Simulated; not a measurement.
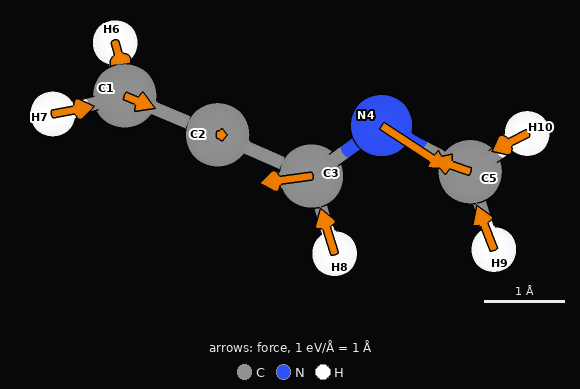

Starting geometry of C₄H₅N with the computed forces as orange arrows. The picture is a ball-and-stick view, seen at a tilt.

The start comes from PBE-D4/def2-SVP.

Level of theory: RKS PBE0-D4/def2-TZVP.

Input file:
```yaml
crystal:
  periodic: [false, false, false]
  atoms:
    - {symbol: C, position_ang: [-1.850731, 1.395307, 0.854997]}
    - {symbol: C, position_ang: [-0.965977, 0.614249, 0.280703]}
    - {symbol: C, position_ang: [-0.086373, -0.184155, -0.320498]}
    - {symbol: N, position_ang: [1.199317, -0.394577, 0.185422]}
    - {symbol: C, position_ang: [1.975296, -1.183788, -0.465402]}
    - {symbol: H, position_ang: [-1.921338, 2.469046, 0.604427]}
    - {symbol: H, position_ang: [-2.550086, 1.010365, 1.618706]}
    - {symbol: H, position_ang: [-0.391382, -0.701988, -1.260500]}
    - {symbol: H, position_ang: [1.675979, -1.707486, -1.407425]}
    - {symbol: H, position_ang: [2.998496, -1.368073, -0.087531]}
basis:
  gaussian: {orbitals: def2-TZVP}
hamiltonian: {xc: pbe0, dispersion: d4}
relax: {f_tol: 0.005, max_steps: 150}
```

Run as
```bash
dft run in.yaml --threads 2 --pin off --events-out ev --progress --plain --max-ram 4352MiB
```

> What follows when this structure is relaxed?

It isn't relaxed: the largest force vector, on N4, is 1.02 eV/Å. The final displacements follow the starting forces only in part (cosine between the two patterns 0.62). The largest moves after the best rigid fit, 0.048 Å, are those of H6 and H9. Largest moves by element: H 0.048 Å, C 0.033 Å, N 0.010 Å. Near-neighbour distances that change, for instance: C3–H8 1.116 → 1.094 Å, C2–C3 1.331 → 1.310 Å, C5–H9 1.119 → 1.098 Å, C1–H6 1.105 → 1.086 Å. After 5 accepted moves (7 points after the start) the energy has fallen by 1.62 kcal/mol. The largest force component goes from 0.73 to 0.003 eV/Å. The line search rejected the trial steps at points 2, 3 of the run, counted from 0.

Cost: the PBE0-D4/def2-TZVP relaxation behind this (10 atoms in its input) took 33 s of wall time on 2 threads of Arm Neoverse V2. The host was shared with other jobs. The program was a development build.
